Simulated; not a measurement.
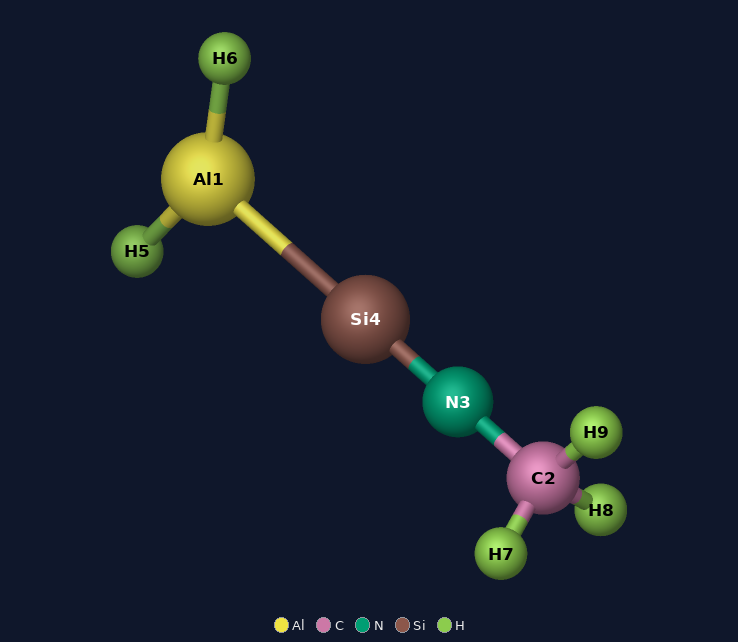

Numbered structure. Charge +1, singlet. Computed geometry: PBE0-D4/def2-TZVP optimisation. No frequency run is at hand to confirm it as a minimum.

Give these bond angles: Si4–Al1–H5, Si4–Al1–H6, N3–C2–H7, N3–C2–H9, C2–N3–Si4, Al1–Si4–N3.

```tsv
angle	degrees
Si4–Al1–H5	106.6
Si4–Al1–H6	106.6
N3–C2–H7	110.2
N3–C2–H9	110.4
C2–N3–Si4	180.0
Al1–Si4–N3	179.9
```

Cost: the PBE0-D4/def2-TZVP run behind this (9 atoms in its input) needed 28 s (wall time) on 2 threads of Intel Xeon Platinum 8259CL. The host was shared, and the program was a development build.
